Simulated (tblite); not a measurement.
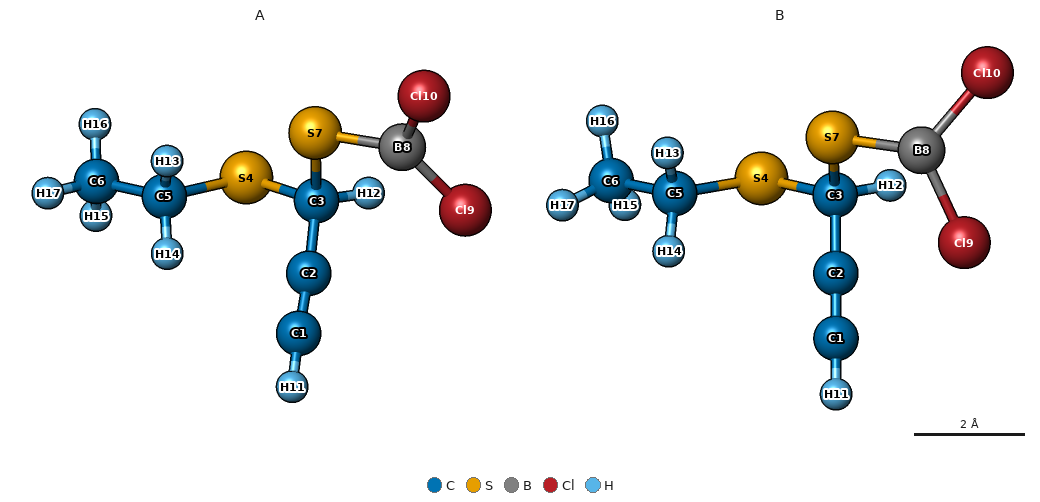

Two geometries of C5H7BCl2S2, drawn at one scale. One is the start of a relaxation, the other its converged end. A ball-and-stick model, seen at a tilt.

All numbers below come from tblite 0.8.0, GFN2-xTB geometry optimisation, gas phase. 

Q: Which one is relaxed?

A: Structure A is the relaxed one. The atom that moves furthest after the best rigid fit is Cl10 (1.32 Å). By element the largest moves are Cl 1.32 Å, H 0.52 Å, C 0.36 Å, B 0.33 Å, S 0.22 Å. Some distances before and after: B8–Cl10 1.864 → 1.729 Å, B8–Cl9 1.864 → 1.736 Å, S7–B8 1.887 → 1.789 Å, C3–S7 1.808 → 1.889 Å. Bond angles that change, for instance: C3–S4–C5 110.6° → 99.9°, C2–C3–H12 104.3° → 111.8°, S4–C3–H12 112.4° → 105.8°. The energy falls by 126.1 kJ/mol in 85 geometry steps.

Cost: the GFN2-xTB geometry optimisation behind this (17 atoms in its input) took 1.1 s of wall time on one thread of Arm Neoverse V1, with a peak memory of 0.18 GiB. The host was shared, so the time is rough.
